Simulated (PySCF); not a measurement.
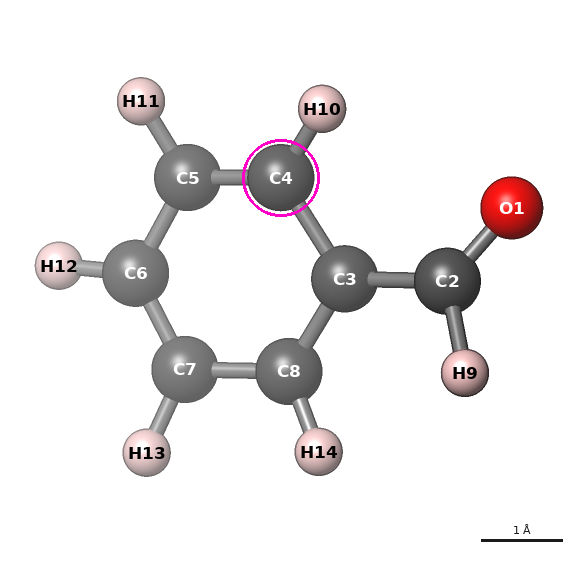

Orthographic view. Depth is shown by fading: the farther an atom, the more it takes the colour of the background. Geometry: a distorted geometry made from a computed GFN2-xTB structure, not a minimum.

Which atoms are bonded to the circled atom?

The circled atom is C4; it is bonded to C3, C5, H10.

Which atom is farthest from the viewer?

H12, 1.3 Å behind the mean position.

Which atom is nearest the viewer?

H9, 1.7 Å in front of the mean position.

What is the shortest path along bonds from the circled atom to H9?

C4–C3–C2–H9, 3 bonds; through space the two are 3.66 Å apart.

Run time: the PBE0/pcSseg-1 NMR shielding run behind this (14 atoms in its input) took 20 s (wall time) on one thread (processor not recorded).
